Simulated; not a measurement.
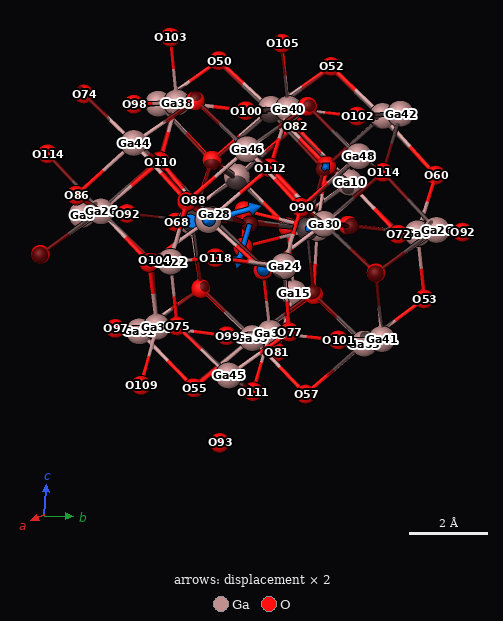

A relaxation of a defect cell of composition Ga48O73 (cell charge +1). The starting structure is drawn faded, the final one solid; blue arrows show the displacements, magnified 2 times.

The picture is a ball-and-stick view of the atoms within 5.8 Å of the atom that moves most (axes of the cell of the calculation (origin shifted)), seen slightly off an axis.

Method: DFT, PBEsol, PAW, plane waves. (plane-wave cutoff 420 eV; k-point mesh 1 × 1 × 1; mesh shifted by (0.25, 0.25, 0.25); collinear spin; atoms relaxed in a fixed cell; force threshold 0.03 eV/Å; at most 80 steps)

Q: What happened in the run?

A: Over 9 geometry steps the energy falls by 18.013 eV per cell of the calculation. The largest force component goes from 69 to 0.023 eV/Å. An O atom moves most: 0.63 Å roughly along [−1 −1 −3]. By element the largest moves are O 0.63 Å, Ga 0.37 Å. The cell doesn't change. Among the contacts that change: Ga–O 1.187 → 1.918 Å, Ga–O 1.851 → 2.322 Å, Ga–O 1.535 → 1.941 Å, Ga–O 2.134 → 1.948 Å. Bond angles that change, for instance: Ga–O–O 155.7° → 113.1°, Ga–O–Ga 167.1° → 137.3°, Ga–O–O 58.6° → 86.8°.

Limits of the set-up: the cell is charged, on a uniform background, and energies carry no finite-size correction.

Cost: the PBEsol relaxation behind this (121 atoms in its input) needed 20 s of wall time on one NVIDIA GB200 GPU, with 8 threads of Arm Neoverse V2. Command: `dft run in.yaml --threads 8 --pin off --max-ram 118750MiB --runs-dir r --events-out ev --progress --plain --backend cuda --devices 0, --max-vram 170GiB`. The host was shared, and the program was a development build.
